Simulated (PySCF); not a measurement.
# CH$_{4}$Mg: single-point calculation

The run: single-point calculation of CH$_{4}$Mg, SMILES [CH3][MgH]. Method and program: r2SCAN/def2-TZVPP, RKS, dispersion D4 (PySCF 2.14.0).

The geometry was optimised with PBE0-D4/def2-TZVP.

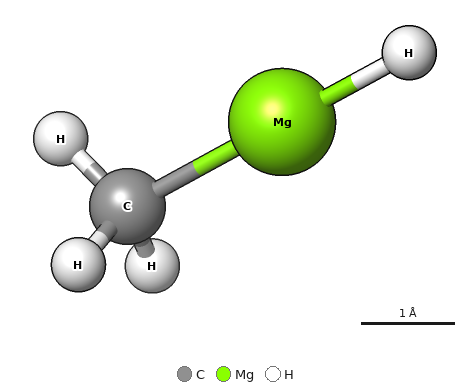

Fig. 1: The structure (ball-and-stick view, seen at a tilt). Sticks mark near contacts. Bond lengths as drawn: C–H 1.10 Å, C–Mg 2.08 Å and H–Mg 1.71 Å.

The input (calc.py)
```python
# [CH3][MgH]
from pyscf import gto, dft

molecule = gto.M(
    atom='''
C   -0.170155  -0.508034  -0.575152
Mg   0.308105   0.826166   0.951114
H   -0.683773  -0.010707  -1.404758
H   -0.830418  -1.308988  -0.226334
H    0.720532  -0.988052  -0.993961
H    0.696900   1.925179   2.201699
''',
    spin=0,
    basis='def2-tzvpp',
    verbose=3,
    max_memory=1860,
)

mf = dft.RKS(molecule)
mf.xc = 'r2scan'
mf.conv_tol = 1e-10
mf.grids.level = 5
mf.disp = 'd4'
mf.kernel()
if not mf.converged:
    mf = mf.newton().run(mf.mo_coeff, mf.mo_occ)

etot = mf.e_tot
print('E = %.10f Eh' % etot)
```

Command:
```bash
OMP_NUM_THREADS=1 python calc.py
```

Log
```
converged SCF energy = -240.518633670648
E = -240.5186336706 Eh
```

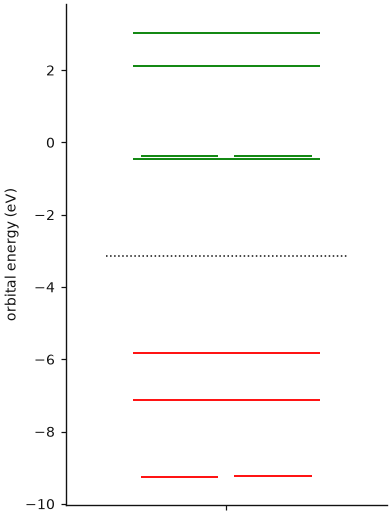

Fig. 2: Orbital energies near the frontier; the dotted line parts filled from empty levels, and levels within 0.02 eV of each other stand side by side. Highest filled −5.84 eV, lowest empty −0.45 eV, 5.39 eV apart.

Summary

| quantity | value |
| --- | --- |
| outcome | converged |
| total energy | −240.518634 hartree |
| dispersion energy | −0.000552 hartree |
| basis functions | 119 |
| HOMO | −5.84 eV |
| LUMO | −0.45 eV |
| dipole moment | 0.48 D |
| hardware | 1 thread of Intel Xeon (Granite Rapids), 64 GiB of memory available, shared host |
| wall time | 19 s |
| peak memory | 0.69 GiB |
